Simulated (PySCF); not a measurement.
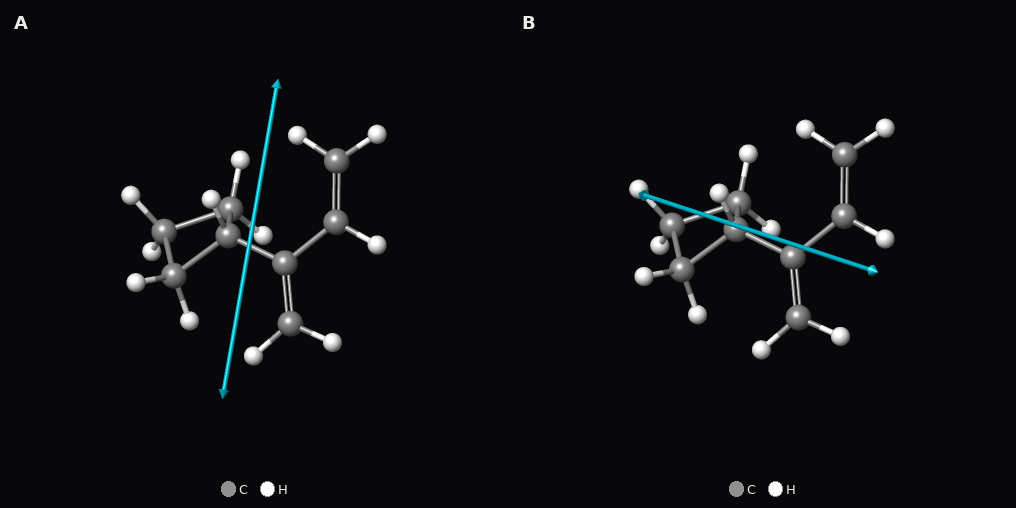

The double arrows show the directions of two transition dipoles from the ground state (lengths mean nothing). The computed structure is the end point of a PBE0-D3(BJ)/def2-SVP optimisation. No frequency run is at hand to confirm it as a minimum. Properties computed with TDDFT ωB97X-D/def2-SVPD, vertical, gas phase, core orbitals frozen in the response (PySCF 2.14.0).

One belongs to singlet state 1 and one to singlet state 8. Which is which?

Answer. A: state 1, 5.80 eV (214 nm), oscillator strength 0.54, mainly HOMO → LUMO (weight 0.97).
B: state 8, 7.69 eV (161 nm), oscillator strength 0.029, of mixed character, with the largest part HOMO → LUMO+4 (weight 0.27).

Run time: the TDDFT wB97X-D/def2-SVPD run behind this (20 atoms in its input) took 2.2 min (wall time) on one thread (processor not recorded).
